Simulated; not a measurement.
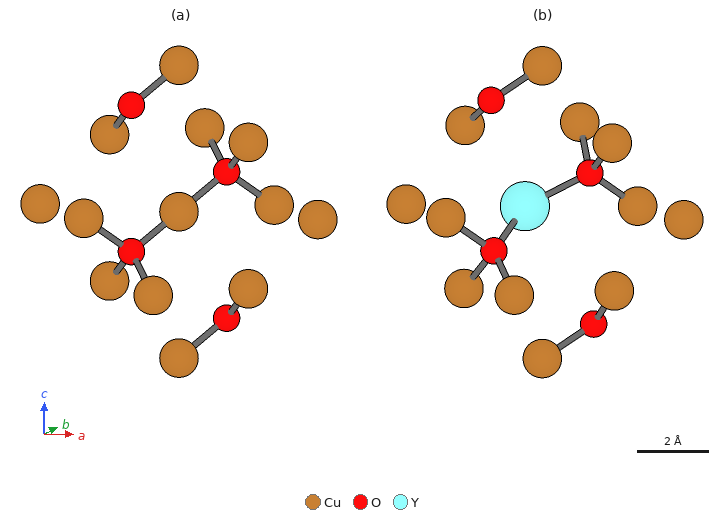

Left: perfect Cu2O. Right: the same region with one point defect, after relaxing the atoms in a supercell of 48 sites. The picture is a ball-and-stick view of the atoms within 4.6 Å of one point, in a slice 3.4 Å thick across the line of sight, seen slightly off an axis.

Computed with DFT, PBEsol, PAW, plane waves. Set-up: plane-wave cutoff 420 eV; k-point mesh 1 × 1 × 1; mesh shifted by (0.25, 0.25, 0.25); collinear spin. Fermi-Dirac smearing of 0.01 eV. A uniform background neutralises the charged cell. The axes drawn are those of the host's conventional cell.

Question: Which defect is it?

Answer: A copper atom is replaced by yttrium.

The charge state of the cell is +1.

Question: How does the lattice respond?

Answer: In the host the Cu atom has 2 O at 1.83 Å; the Y atom ends with 4 O at 2.15 to 2.28 Å. Of the host's atoms, a copper atom moves furthest from its site, by 0.96 Å. The Y atom itself moves 1.10 Å from where it was put. The cell's net moment is 0.93 μB.

Limits of the set-up: the periodic images lie only 8.4 Å apart, so the values are limited by the cell's size; the cell is charged, on a uniform background, and energies carry no finite-size correction.

The PBEsol relaxation behind this (48 atoms in its input) needed 12 s of wall time on one NVIDIA GB200 GPU, with 8 threads of Arm Neoverse V2. Launch command: `dft run in.yaml --threads 8 --pin off --max-ram 118750MiB --runs-dir r --events-out ev --progress --plain --backend cuda --devices 0, --max-vram 170GiB`. The machine was shared with other jobs. The program was a development build.
